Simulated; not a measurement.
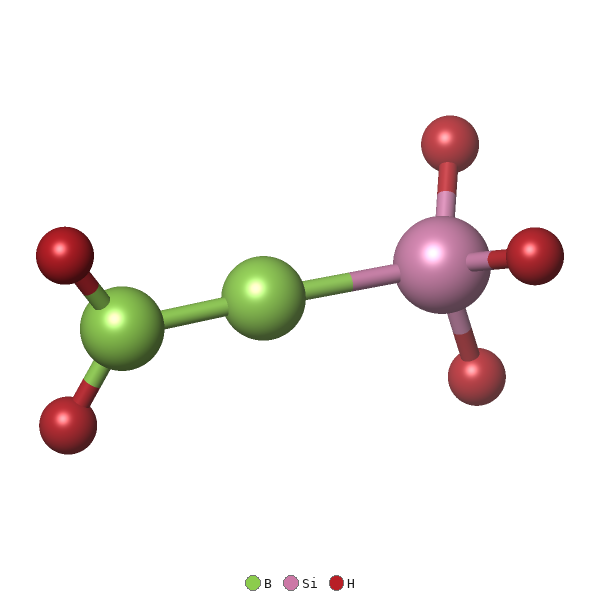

The species is neutral and a spin doublet. Computed geometry: PBE0-D4/def2-TZVP optimisation. No frequency run is at hand to confirm it as a minimum.

> Count the atoms of each element.

B₂H₅Si, 8 atoms: 2 boron, 5 hydrogen and 1 silicon.

> How many atoms are distinct by symmetry?

7: 1 B, 1 B, 1 Si, 1 H, 1 H, 2 H, 1 H.

> Count the bonded pairs by element.

3 Si–H, 2 B–H, 1 B–B, 1 B–Si. Sticks follow a distance rule.

> What is the point group of this geometry?

Cs.

The PBE0-D4/def2-TZVP run behind this (8 atoms in its input) took 14 s of wall time on 2 threads of Arm Neoverse V2. The host was shared, and the program was a development build.
